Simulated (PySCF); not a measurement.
# CH$_{11}$O$_{2}$PSi$_{3}$ (SMILES [SiH3]O[SiH2]CO[SiH2]P): what the fields show

```xyz
18

Si    2.2327    1.0485    0.3314
O     2.0368   -0.5583    0.1421
Si    1.2748   -1.9740    0.0252
C    -0.3336   -1.7069   -0.9718
O    -1.0327   -0.6476   -0.3491
Si   -1.6151    0.6865   -1.0351
P    -2.1964    1.8570    0.7690
H     3.4075    1.1497    1.1948
H     1.0303    1.6243    0.9280
H     2.4890    1.5734   -1.0110
H     2.1816   -2.8524   -0.7099
H     0.9430   -2.4217    1.3742
H    -0.9801   -2.5881   -0.9640
H    -0.1407   -1.4595   -2.0184
H    -0.6054    1.4187   -1.8129
H    -2.7143    0.3719   -1.9651
H    -3.5277    1.4842    0.7594
H    -2.4586    3.0007    0.0366
```

Geometry: GFN2-xTB.

Method: PBE0/pcSseg-1, SCF density, gas phase, non-relativistic in PySCF.

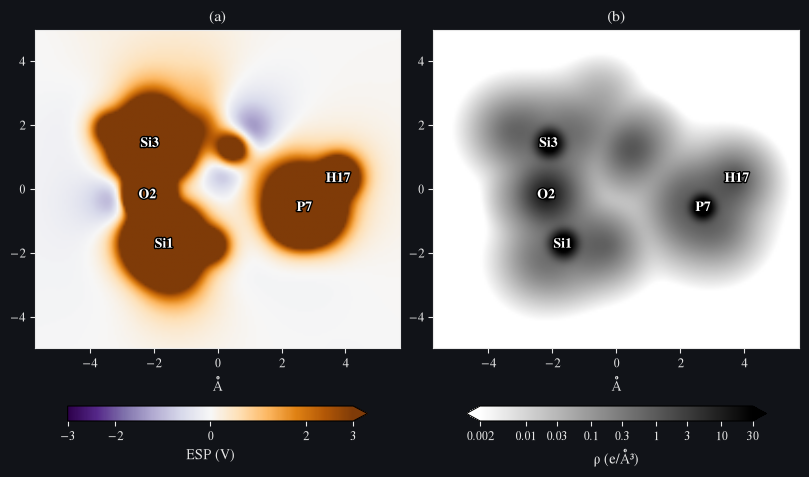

Figure 1. (a) electrostatic potential; (b) total electron density on the plane of atoms Si1, O2 and Si3.

Question: Describe what can be read from this map.

Answer: Atoms in the plane: Si, O, P and H. Si–O (1.63 Å): ρ is about 1.1 e/Å³ halfway. P–H (1.38 Å): the density is about 1.1 e/Å³ at the midpoint. In this plane, outside the dense part of the molecule, the potential is most negative (−1.4 V) near O5, which lies off the plane.

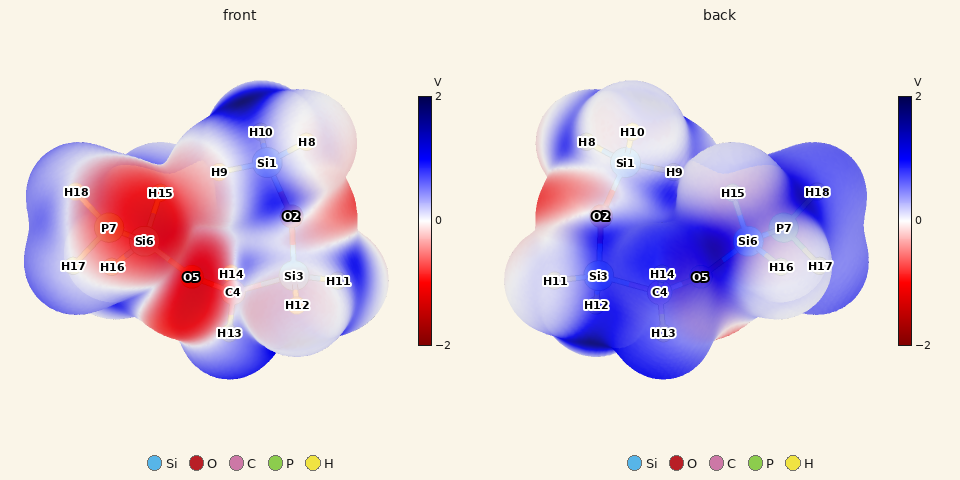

Figure 2. The molecular electrostatic potential painted on the density surface at 0.002 e/bohr³, seen from the front and from behind; red is negative and blue positive.

Question: Which sites attract a positive test charge, and which a negative one?

Answer: A positive charge is drawn to the negative regions and a negative charge to the positive ones. The most negative region (about −1.1 V, or −25 kcal/mol for a unit charge) lies over O5 and P7, the most positive (about +1.6 V, or +37 kcal/mol for a unit charge) over Si1 and Si3.

Cost: the PBE0/pcSseg-1 NMR shielding run behind this (18 atoms in its input) took 51 s (wall time) on one thread of Arm Neoverse V1, with a peak memory of 0.91 GiB. The host was shared with other jobs, which can slow a run.
